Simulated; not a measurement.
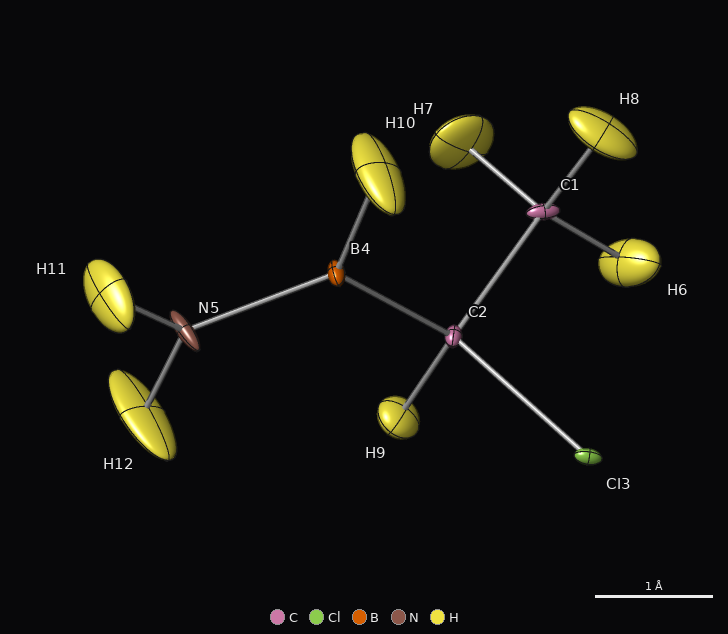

Displacement ellipsoids at the 50 % level, from the internal vibrations of the free molecule (harmonic, no overall translation or rotation; no half-axis is drawn under 0.075 Å). Vibrations computed with RKS PBE0-D4/def2-TZVP. Temperature: 200 K.

Question. Which atom moves most?

Answer. H12, with U_eq = 0.0503 Å².

Question. Does H12 move more along its bond or across it?

Answer. Across it: the root-mean-square amplitude is 0.071 Å along the bond and up to 0.351 Å across, since bending and torsion are softer than stretching.

Give the displacement parameters, one line for each set of equivalent atoms.

| atom | U_eq (Å²) | rms amplitudes (Å) |
| --- | --- | --- |
| C1 | 0.0042 | 0.033, 0.049, 0.096 |
| C2 | 0.0037 | 0.040, 0.051, 0.082 |
| Cl3 | 0.0024 | 0.014, 0.025, 0.079 |
| B4 | 0.0046 | 0.043, 0.054, 0.095 |
| N5 | 0.0087 | 0.026, 0.046, 0.153 |
| H6 | 0.0255 | 0.101, 0.139, 0.216 |
| H7 | 0.0291 | 0.085, 0.187, 0.212 |
| H8 | 0.0252 | 0.084, 0.143, 0.219 |
| H9 | 0.0158 | 0.085, 0.131, 0.152 |
| H10 | 0.0418 | 0.089, 0.142, 0.312 |
| H11 | 0.0302 | 0.080, 0.136, 0.256 |
| H12 | 0.0503 | 0.070, 0.150, 0.351 |

The PBE0-D4/def2-TZVP vibrational analysis behind this (12 atoms in its input) took 2.8 min of wall time on 4 threads (processor not recorded). The program was a development build.
